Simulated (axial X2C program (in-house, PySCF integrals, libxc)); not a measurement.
## Relativistic diatomic calculation for CuAl

System: CuAl. The reference is closed-shell CuAl; the roots are vertical excitation energies. The distance is the PBE0 minimum at charge 0.
Method: EOM-EE-CCSD, two-component X2C with atomic mean-field Coulomb and Gaunt terms, Cu dyall-acv3z, Al dyall-av3z (cores contracted) (axial X2C program (in-house, PySCF integrals, libxc)).

Input file:
```
{"zs": [29, 13], "q": 0, "bas": ["dyall-acv3z", "dyall-av3z"], "r0": 2.38, "eom": "ee", "thr": -2.0, "nmax": 88}
```

The line is the task of a batch: nuclear charges, charge, bases, a first guess of the distance and further settings. This report covers the levels named above. The log is that of the reference distance 2.371 Å.

The run was one of a batch that the task file lists, launched with:
```bash
python <driver script> task.json out
```

Output:
```
two-component X2C + atomic mean field  HF
basis functions 186  fitting functions 999  grid points 5082
iter        total energy     max residual
   1      -1894.870878379     5.41e-01
   2      -1895.006185020     2.66e-02
   3      -1894.999374626     4.51e-02
   4      -1895.015684218     2.04e-03
   5      -1895.016033387     1.38e-03
   6      -1895.016147648     4.05e-04
   7      -1895.016161170     1.08e-04
   8      -1895.016162381     2.06e-05
   9      -1895.016162410     6.31e-06
  10      -1895.016162415     3.46e-06
  11      -1895.016162417     2.23e-06
  12      -1895.016162419     1.73e-06
converged
one-electron -2812.00962969  Coulomb 918.05729822  exact exchange -84.66872833  xc functional 0.00000000  nuclear repulsion 84.14163160  atomic mean-field constant -0.53673421
correlated 14  virtual 284  natural virtual 88  E(MP2) -0.635370088  MP2 remainder -0.123233544
iter   CCSD correlation   residual
   1     -0.413059612   3.19e-01
   2     -0.450820055   2.39e-01
   3     -0.460321792   7.36e-02
   4     -0.460573728   3.99e-02
   5     -0.460569772   1.82e-02
   6     -0.461191955   1.04e-02
   7     -0.461323120   5.65e-03
   8     -0.461183011   3.18e-03
   9     -0.461272867   1.65e-03
  10     -0.461306233   9.12e-04
  11     -0.461264677   4.11e-04
  12     -0.461286358   2.39e-04
  13     -0.461285828   1.35e-04
  14     -0.461284869   8.39e-05
  15     -0.461285512   5.62e-05
  16     -0.461285903   3.83e-05
  17     -0.461285878   2.73e-05
  18     -0.461285982   2.03e-05
  19     -0.461286042   1.37e-05
  20     -0.461285820   8.14e-06
  21     -0.461285949   5.07e-06
  22     -0.461285908   3.24e-06
  23     -0.461285882   2.26e-06
  24     -0.461285930   1.43e-06
  25     -0.461285925   8.96e-07
(T) -0.01999769534377302  T1 0.0610  D1 0.1064  max T2 0.053
EOM-EE-CCSD roots
2*Omega      energy/Eh   energy/eV  one-particle weight
    0       0.04107103      1.1176      0.957
    0       0.04107282      1.1176      0.957
    0       0.07872075      2.1421      0.962
    0       0.12063663      3.2827      0.919  not converged
    0       0.12094338      3.2910      0.931  not converged
    2       0.04134131      1.1250      0.957
    2       0.06623221      1.8023      0.928
    2       0.07872104      2.1421      0.962
    2       0.12078158      3.2866      0.930
    4       0.04161599      1.1324      0.957
    4       0.12052201      3.2796      0.929  not converged
    4       0.13837765      3.7654      0.900  not converged
    6       0.13919422      3.7877      0.896  not converged
```

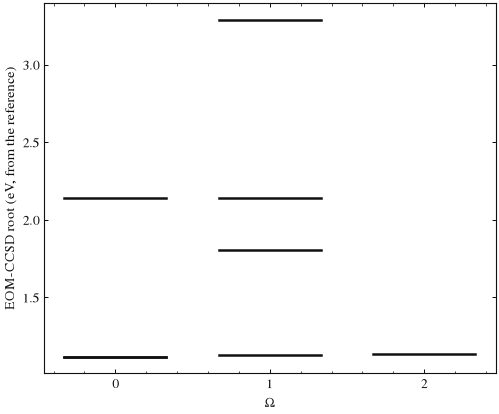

Fig. 1: EOM-CCSD roots by Ω at 2.37 Å. The lowest has Ω = 0 and lies at 1.118 eV, with one-particle weight 0.96.

Key numbers:

- outcome: converged
- HF energy of the reference CuAl: −1895.01616 hartree
- MP2 energy of the reference CuAl: −1895.65153 hartree
- CCSD energy of the reference CuAl (with the MP2 share of the virtual spinors left out of the coupled-cluster step): −1895.60068 hartree
- CCSD(T) energy of the reference CuAl: −1895.62068 hartree
- T1 diagnostic (spinor form; for a closed shell √2 times the usual value): 0.061
- hardware: 1 thread of Arm Neoverse V1, 112 GiB of memory available, shared host
- wall time: 95 s
- peak memory: 0.85 GiB

Notes:

Caveats: some roots did not converge.
